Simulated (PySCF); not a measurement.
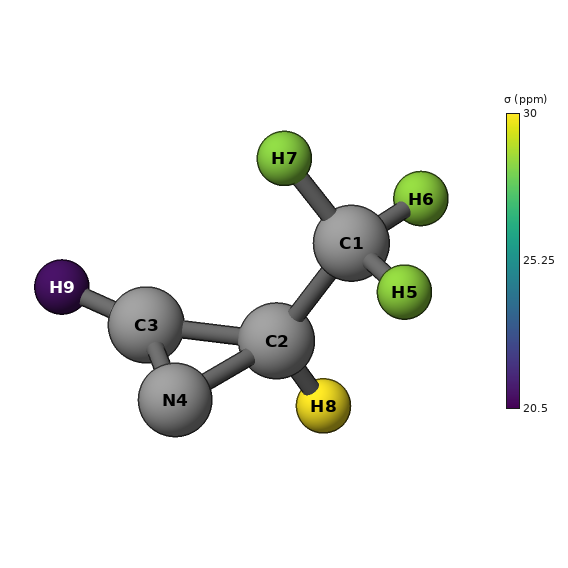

Atoms are coloured by their isotropic NMR shieldings (H only, the others grey). Geometry: a distorted geometry made from a computed GFN2-xTB structure, not a minimum. Method: GIAO PBE0/pcSseg-1 NMR shielding, non-relativistic, gas phase (PySCF 2.14.0).

List the isotropic NMR shieldings of the H atoms.

| atom | σ (ppm) |
| --- | --- |
| H5 | 28.45 |
| H6 | 28.47 |
| H7 | 28.38 |
| H8 | 29.97 |
| H9 | 20.95 |

Cost: the PBE0/pcSseg-1 NMR shielding run behind this (9 atoms in its input) needed 6.6 s on one thread of Arm Neoverse V1, with a peak memory of 0.43 GiB. The host was shared with other jobs.
